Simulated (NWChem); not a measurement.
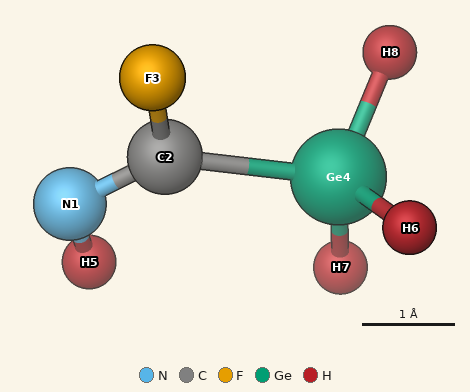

The structure as given in the input (ball-and-stick view, seen at a tilt; atoms are numbered from 1 in the order of the input). Sticks mark near contacts.

## CH4FGeN: energy and gradient calculation

System: CH4FGeN, SMILES N=[C](F)[GeH3].
Method: M06-2X/6-31G*, RKS (NWChem 7.3.0).

The geometry comes from this level: PBE0-D4/def2-TZVP.

## The input
```
start calc
title "CH4FGeN gradient"
memory stack 880 mb heap 220 mb global 1100 mb
geometry noautosym nocenter noautoz
  N      1.895900     0.222300    -0.348500
  C      0.908100     0.027300     0.385600
  F      1.137400    -0.127100     1.702400
  Ge    -1.019900    -0.103800    -0.035500
  H      1.617200     0.325400    -1.319900
  H     -1.766200     1.006900     0.710300
  H     -1.149700     0.071600    -1.553900
  H     -1.530700    -1.479600     0.403700
end
basis spherical bse
  * library 6-31G*
end
dft
  xc m06-2x
  grid xfine
  convergence energy 1e-08
  maxiter 100
  mulliken
  noprint "final vectors analysis"
end
task dft gradient
```

Run on 1 thread of AMD EPYC (Zen 5), 16 GiB of memory available, shared host.

Launch command:
```bash
nwchem calc.nw > calc.out
```

## What the program printed
```
Northwest Computational Chemistry Package (NWChem) 7.3.0
             --------------------------------------------------------

           Job information
           ---------------

    nwchem branch   = 7.3.0
    use scalapack   = T
    input           = calc.nw
    prefix          = calc.
    data base       = ./calc.db
    status          = startup
    nproc           =        1

           Memory information
           ------------------

    heap     =     28835836 doubles =      220.0 Mbytes
    stack    =    115343361 doubles =      880.0 Mbytes
    global   =    144179200 doubles =     1100.0 Mbytes (distinct from heap & stack)
    total    =    288358397 doubles =     2200.0 Mbytes
    verify   = yes
    hardfail = no

           Directory information
           ---------------------

  0 permanent = .
  0 scratch   = .

                                NWChem Input Module
                                -------------------

                                 CH4FGeN gradient
                                 ----------------

 Scaling coordinates for geometry "geometry" by  1.889725989
 (inverse scale =  0.529177249)

                             Geometry "geometry" -> ""
                             -------------------------

 Output coordinates in angstroms (scale by  1.889725989 to convert to a.u.)

  No.       Tag          Charge          X              Y              Z
 ---- ---------------- ---------- -------------- -------------- --------------
    1 N                    7.0000     1.89590000     0.22230000    -0.34850000
    2 C                    6.0000     0.90810000     0.02730000     0.38560000
    3 F                    9.0000     1.13740000    -0.12710000     1.70240000
    4 Ge                  32.0000    -1.01990000    -0.10380000    -0.03550000
    5 H                    1.0000     1.61720000     0.32540000    -1.31990000
    6 H                    1.0000    -1.76620000     1.00690000     0.71030000
    7 H                    1.0000    -1.14970000     0.07160000    -1.55390000
    8 H                    1.0000    -1.53070000    -1.47960000     0.40370000

      Atomic Mass
      -----------

      N                 14.003070
      C                 12.000000
      F                 18.998400
      Ge                73.921900
      H                  1.007825

 Effective nuclear repulsion energy (a.u.)     257.9921983117

            Nuclear Dipole moment (a.u.)
            ----------------------------
        X                 Y               Z
 ---------------- ---------------- ----------------
   -12.3015492679    -5.3314839316    23.2434406869

            XYZ format geometry
            -------------------
     8
 geometry
 N                     1.89590000     0.22230000    -0.34850000
 C                     0.90810000     0.02730000     0.38560000
 F                     1.13740000    -0.12710000     1.70240000
 Ge                   -1.01990000    -0.10380000    -0.03550000
 H                     1.61720000     0.32540000    -1.31990000
 H                    -1.76620000     1.00690000     0.71030000
 H                    -1.14970000     0.07160000    -1.55390000
 H                    -1.53070000    -1.47960000     0.40370000

 ==============================================================================
                                internuclear distances
 ------------------------------------------------------------------------------
       center one      |      center two      | atomic units |  angstroms
 ------------------------------------------------------------------------------
    2 C                |   1 N                |     2.35472  |     1.24606
    3 F                |   2 C                |     2.54263  |     1.34550
    4 Ge               |   2 C                |     3.73750  |     1.97780
    5 H                |   1 N                |     1.91965  |     1.01584
    6 H                |   4 Ge               |     2.89494  |     1.53194
    7 H                |   4 Ge               |     2.89884  |     1.53400
    8 H                |   4 Ge               |     2.89482  |     1.53187
 ------------------------------------------------------------------------------
                         number of included internuclear distances:          7
 ==============================================================================

 ==============================================================================
                                 internuclear angles
 ------------------------------------------------------------------------------
        center 1       |       center 2       |       center 3       |  degrees
 ------------------------------------------------------------------------------
    2 C                |   1 N                |   5 H                |   111.21
    1 N                |   2 C                |   3 F                |   117.35
    1 N                |   2 C                |   4 Ge               |   131.13
    3 F                |   2 C                |   4 Ge               |   111.52
    2 C                |   4 Ge               |   6 H                |   108.86
    2 C                |   4 Ge               |   7 H                |   106.60
    2 C                |   4 Ge               |   8 H                |   108.88
    6 H                |   4 Ge               |   7 H                |   110.96
    6 H                |   4 Ge               |   8 H                |   110.43
    7 H                |   4 Ge               |   8 H                |   110.99
 ------------------------------------------------------------------------------
                            number of included internuclear angles:         10
 ==============================================================================

 Summary of "ao basis" -> "" (spherical)
 ------------------------------------------------------------------------------
       Tag                 Description            Shells   Functions and Types
 ---------------- ------------------------------  ------  ---------------------
 *                           6-31G*                   on all atoms

                                 NWChem DFT Module
                                 -----------------

                                 CH4FGeN gradient

                      Basis "ao basis" -> "ao basis" (spherical)
                      -----
  [basis functions not shown]

 Summary of "ao basis" -> "ao basis" (spherical)
 ------------------------------------------------------------------------------
       Tag                 Description            Shells   Functions and Types
 ---------------- ------------------------------  ------  ---------------------
 N                           6-31G*                  6       14   3s2p1d
 C                           6-31G*                  6       14   3s2p1d
 F                           6-31G*                  6       14   3s2p1d
 Ge                          6-31G*                 12       32   5s4p3d
 H                           6-31G*                  2        2   2s

 Summary of "ao basis" -> "ao basis" (spherical)
 ------------------------------------------------------------------------------
       Tag                 Description            Shells   Functions and Types
 ---------------- ------------------------------  ------  ---------------------
 N                           6-31G*                  6       14   3s2p1d
 C                           6-31G*                  6       14   3s2p1d
 F                           6-31G*                  6       14   3s2p1d
 Ge                          6-31G*                 12       32   5s4p3d
 H                           6-31G*                  2        2   2s

  Caching 1-el integrals
  itol2e modified to match energy
  convergence criterion.
  tol_rho modified to match energy
  convergence criterion.

            General Information
            -------------------
          SCF calculation type: DFT
          Wavefunction type:  closed shell.
          No. of atoms     :     8
          No. of electrons :    58
           Alpha electrons :    29
            Beta electrons :    29
          Charge           :     0
          Spin multiplicity:     1
          Use of symmetry is: off; symmetry adaption is: off
          Maximum number of iterations: 100
          AO basis - number of functions:    82
                     number of shells:    38
          Convergence on energy requested:  1.00D-08
          Convergence on density requested:  1.00D-05
          Convergence on gradient requested:  5.00D-04

              XC Information
              --------------
                       M06-2X Method XC Functional
                     Hartree-Fock (Exact) Exchange  0.540
                        M06-2X Exchange Functional  1.000
                      M06-2X Correlation Potential  1.000

             Grid Information
             ----------------
          Grid used for XC integration:  xfine
          Radial quadrature: Mura-Knowles
          Angular quadrature: Lebedev.
          Tag              B.-S. Rad. Rad. Pts. Rad. Cut. Ang. Pts.
          ---              ---------- --------- --------- ---------
          N                   0.65      100          11.0      1454
          C                   0.70      100           9.0      1454
          F                   0.50      100          11.0      1454
          Ge                  1.25      160          10.0      1454
          H                   0.35      100          11.0      1202
          Grid pruning is: on
          Number of quadrature shells:   860
          Spatial weights used:  Erf1

          Convergence Information
          -----------------------
          Convergence aids based upon iterative change in
          total energy or number of iterations.
          Levelshifting, if invoked, occurs when the
          HOMO/LUMO gap drops below (HL_TOL):  1.00D-02
          DIIS, if invoked, will attempt to extrapolate
          using up to (NFOCK): 10 stored Fock matrices.

                    Damping( 0%)  Levelshifting(0.5)       DIIS
                  --------------- ------------------- ---------------
          dE  on:    start            ASAP                start
          dE off:    2 iters        100 iters           100 iters

      Screening Tolerance Information
      -------------------------------
          Density screening/tol_rho:  1.00D-11
          AO Gaussian exp screening on grid/accAOfunc:  18
          CD Gaussian exp screening on grid/accCDfunc:  20
          XC Gaussian exp screening on grid/accXCfunc:  20
          Schwarz screening/accCoul:  1.00D-09

      Superposition of Atomic Density Guess
      -------------------------------------

 Sum of atomic energies:       -2268.34069096

      Non-variational initial energy
      ------------------------------

 Total energy =   -2269.842980
 1-e energy   =   -3673.351351
 2-e energy   =    1145.516174
 HOMO         =      -0.311671
 LUMO         =       0.024705

   Time after variat. SCF:      0.4

     ---------------------------------------------
      Total Density - Mulliken Population Analysis
     ---------------------------------------------

    Atom       Charge   Shell Charges
 -----------   ------   -------------------------------------------------------
    1 N    7     7.96   2.00  0.86  2.58  0.88  1.62  0.03
    2 C    6     5.12   2.00  0.69  1.43  0.52  0.40  0.08
    3 F    9     9.45   2.00  0.95  3.39  1.01  2.10  0.01
    4 Ge  32    31.92   2.00  2.00  6.00  2.00  5.99  1.20  2.01  0.15  0.44  6.87  2.97  0.29
    5 H    1     0.59   0.42  0.17
    6 H    1     0.99   0.45  0.54
    7 H    1     0.99   0.45  0.54
    8 H    1     0.99   0.45  0.54
   Time prior to 1st pass:      0.4

 Grid_pts file          = ./calc.gridpts.0
 Record size in doubles =  12289        No. of grid_pts per rec  =   3070
 Max. records in memory =    449        Max. recs in file   = *********

           Memory utilization after 1st SCF pass:
           Heap Space remaining (MW):        0.00                 130
          Stack Space remaining (MW):      115.34           115342716

   convergence    iter        energy       DeltaE   RMS-Dens  Diis-err    time
 ---------------- ----- ----------------- --------- --------- ---------  ------
 d= 0,ls=0.0,diis     1  -2271.5957661286 -2.53D+03  1.23D-02  7.70D-01     2.5
 d= 0,ls=0.0,diis     2  -2271.5650196656  3.07D-02  6.68D-03  1.26D+00     4.4
 d= 0,ls=0.0,diis     3  -2271.6904257892 -1.25D-01  1.31D-03  1.35D-02     6.5
 d= 0,ls=0.0,diis     4  -2271.6915020725 -1.08D-03  5.54D-04  7.99D-03     8.6
 d= 0,ls=0.0,diis     5  -2271.6922427064 -7.41D-04  1.28D-04  1.32D-04    10.7
  Resetting Diis
 d= 0,ls=0.0,diis     6  -2271.6922602792 -1.76D-05  3.96D-05  1.63D-05    12.8
 d= 0,ls=0.0,diis     7  -2271.6922621020 -1.82D-06  1.63D-05  1.95D-06    14.9
 d= 0,ls=0.0,diis     8  -2271.6922621982 -9.62D-08  7.26D-06  1.55D-06    17.0
 d= 0,ls=0.0,diis     9  -2271.6922623184 -1.20D-07  2.93D-06  1.12D-07    19.1
 d= 0,ls=0.0,diis    10  -2271.6922623316 -1.32D-08  2.01D-06  1.14D-08    21.2
 d= 0,ls=0.0,diis    11  -2271.6922623343 -2.70D-09  2.07D-07  3.78D-10    23.3

         Total DFT energy =    -2271.692262334339
      One electron energy =    -3675.033704855305
           Coulomb energy =     1248.639858387990
    Exchange-Corr. energy =     -103.290614178696
 Nuclear repulsion energy =      257.992198311670

 Numeric. integr. density =       57.999999937466

     Total iterative time =     22.9s

     ---------------------------------------------
      Total Density - Mulliken Population Analysis
     ---------------------------------------------

    Atom       Charge   Shell Charges
 -----------   ------   -------------------------------------------------------
    1 N    7     7.51   2.00  0.80  2.40  0.89  1.38  0.04
    2 C    6     5.62   2.00  0.69  1.88  0.48  0.49  0.09
    3 F    9     9.30   2.00  0.93  3.29  1.03  2.03  0.02
    4 Ge  32    31.94   2.00  2.00  6.00  2.00  5.99  1.16  2.20  0.10  0.29  6.90  2.92  0.36
    5 H    1     0.67   0.51  0.17
    6 H    1     0.98   0.49  0.49
    7 H    1     1.00   0.49  0.51
    8 H    1     0.98   0.49  0.49

     -------------------------------------------
      Total Density - Lowdin Population Analysis
     -------------------------------------------

    Atom       Charge   Shell Charges
 -----------   ------   -------------------------------------------------------
    1 N    7     7.29   1.99  0.72  2.25  0.60  1.66  0.07
    2 C    6     5.97   1.99  0.53  1.69  0.43  1.12  0.22
    3 F    9     9.10   1.99  0.93  3.17  0.81  2.17  0.04
    4 Ge  32    31.92   2.00  2.00  5.99  1.98  5.90  0.79  1.91  0.33  0.76  6.70  3.06  0.50
    5 H    1     0.75   0.47  0.28
    6 H    1     0.98   0.47  0.51
    7 H    1     0.99   0.47  0.52
    8 H    1     0.98   0.47  0.51

 center of mass
 --------------
 x =  -0.29493799 y =  -0.10333695 z =   0.42560958

 moments of inertia (a.u.)
 ------------------
         221.550065839963         -39.877261963382        -130.334009977322
         -39.877261963382         805.067189079080          13.244256654267
        -130.334009977322          13.244256654267         617.632571883755

     Multipole analysis of the density
     ---------------------------------

     L   x y z        total         alpha         beta         nuclear
     -   - - -        -----         -----         ----         -------
     0   0 0 0     -0.000000    -29.000000    -29.000000     58.000000

     1   1 0 0     -1.013323      5.644113      5.644113    -12.301549
     1   0 1 0     -0.010498      2.660493      2.660493     -5.331484
     1   0 0 1     -0.659148    -11.951294    -11.951294     23.243441

     2   2 0 0    -30.706755   -166.120076   -166.120076    301.533397
     2   1 1 0     -0.167849    -11.004132    -11.004132     21.840415
     2   1 0 1     -1.822538    -25.624511    -25.624511     49.426485
     2   0 2 0    -26.285877    -20.561182    -20.561182     14.836487
     2   0 1 1     -0.171590      4.791326      4.791326     -9.754242
     2   0 0 2    -26.257458    -71.498402    -71.498402    116.739345

            General Information
            -------------------
          SCF calculation type: DFT
          Wavefunction type:  closed shell.
          No. of atoms     :     8
          No. of electrons :    58
           Alpha electrons :    29
            Beta electrons :    29
          Charge           :     0
          Spin multiplicity:     1
          Use of symmetry is: off; symmetry adaption is: off
          Maximum number of iterations: 100
          AO basis - number of functions:    82
                     number of shells:    38
          Convergence on energy requested:  1.00D-08
          Convergence on density requested:  1.00D-05
          Convergence on gradient requested:  5.00D-04

              XC Information
              --------------
                       M06-2X Method XC Functional
                     Hartree-Fock (Exact) Exchange  0.540
                        M06-2X Exchange Functional  1.000
                      M06-2X Correlation Potential  1.000

             Grid Information
             ----------------
          Grid used for XC integration:  xfine
          Radial quadrature: Mura-Knowles
          Angular quadrature: Lebedev.
          Tag              B.-S. Rad. Rad. Pts. Rad. Cut. Ang. Pts.
          ---              ---------- --------- --------- ---------
          N                   0.65      100          11.0      1454
          C                   0.70      100           9.0      1454
          F                   0.50      100          11.0      1454
          Ge                  1.25      160          10.0      1454
          H                   0.35      100          11.0      1202
          Grid pruning is: on
          Number of quadrature shells:   860
          Spatial weights used:  Erf1

          Convergence Information
          -----------------------
          Convergence aids based upon iterative change in
          total energy or number of iterations.
          Levelshifting, if invoked, occurs when the
          HOMO/LUMO gap drops below (HL_TOL):  1.00D-02
          DIIS, if invoked, will attempt to extrapolate
          using up to (NFOCK): 10 stored Fock matrices.

                    Damping( 0%)  Levelshifting(0.5)       DIIS
                  --------------- ------------------- ---------------
          dE  on:    start            ASAP                start
          dE off:    2 iters        100 iters           100 iters

      Screening Tolerance Information
      -------------------------------
          Density screening/tol_rho:  1.00D-11
          AO Gaussian exp screening on grid/accAOfunc:  18
          CD Gaussian exp screening on grid/accCDfunc:  20
          XC Gaussian exp screening on grid/accXCfunc:  20
          Schwarz screening/accCoul:  1.00D-09

                            NWChem DFT Gradient Module
                            --------------------------

                                 CH4FGeN gradient

  charge          =   0.00
  wavefunction    = closed shell

                         DFT ENERGY GRADIENTS

    atom               coordinates                        gradient
                 x          y          z           x          y          z
   1 N       3.582732   0.420086  -0.658570   -0.009085  -0.001311   0.003160
   2 C       1.716060   0.051590   0.728678    0.005490   0.000943  -0.002931
   3 F       2.149374  -0.240184   3.217070    0.000211   0.000375  -0.002803
   4 Ge     -1.927332  -0.196154  -0.067085   -0.000659   0.000108  -0.001261
   5 H       3.056065   0.614917  -2.494249    0.000637  -0.000285   0.002664
   6 H      -3.337634   1.902765   1.342272    0.001797  -0.002750  -0.001881
   7 H      -2.172618   0.135304  -2.936445    0.000398  -0.000490   0.004158
   8 H      -2.892604  -2.796039   0.762882    0.001212   0.003411  -0.001106

                 ----------------------------------------
                 |  Time  |  1-e(secs)   |  2-e(secs)   |
                 ----------------------------------------
                 |  CPU   |       0.00   |       5.42   |
                 ----------------------------------------
                 |  WALL  |       0.00   |       5.42   |
                 ----------------------------------------

 Task  times  cpu:       32.3s     wall:       32.3s
 Total times  cpu:       32.3s     wall:       32.3s
```

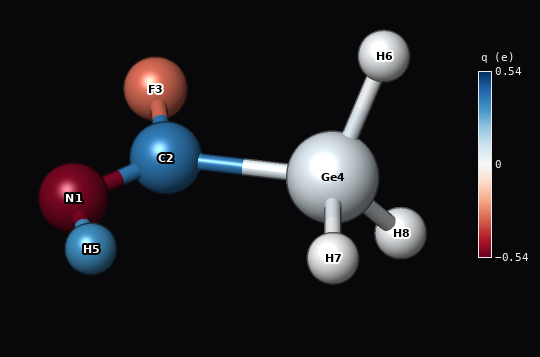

Mulliken charges, as the colour of each atom (ball-and-stick view, seen at a tilt; atoms are numbered from 1 in the order of the input; Mulliken charges depend strongly on the basis). By element: N −0.51, C +0.38, F −0.30, Ge +0.06 and H 0.00 to +0.33 e.

## Key numbers

| quantity | value |
| --- | --- |
| outcome | converged |
| total energy | −2271.692262 hartree |
| basis functions | 82 |
| largest force | 0.499 eV/Å |
| dipole moment | 3.07 D |
| wall time | 33 s |
| peak memory | 0.14 GiB |
